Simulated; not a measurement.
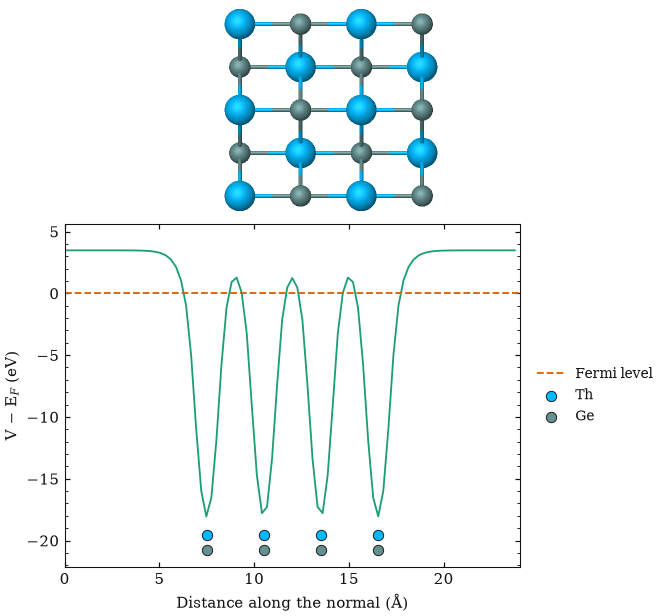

Plane-averaged electrostatic potential energy of an electron across the slab; circles at the bottom mark the heights of the atoms. The structure is drawn too.

The material is a (100) slab cut from ThGe (Fm-3m), ended by ThGe planes, 8 atoms in the cell.

DFT r2SCAN, scalar-relativistic, plane waves, PAW, no spin polarisation, 8×8×1 k mesh, Gaussian smearing of 0.1 eV.

**Read off the work function of each face.**

The work function is 3.48 eV, the same on both faces. The two vacuum levels agree, so the slab has no net dipole along its normal.

**How thick are slab and vacuum?**

The outermost atoms are 9.0 Å apart, which leaves 15.0 Å of vacuum in a cell 24.0 Å high.

The atoms aren't at rest in this cell (largest force 0.4 eV/Å), so the relaxed material can differ. Spin-orbit coupling is left out, which matters for Th.

Cost: the r2SCAN single point behind this (8 atoms in its input) took 58 s of wall time on 2 threads of Arm Neoverse V2, with a peak memory of 1.4 GiB. The host was shared with other jobs. The program was a development build.
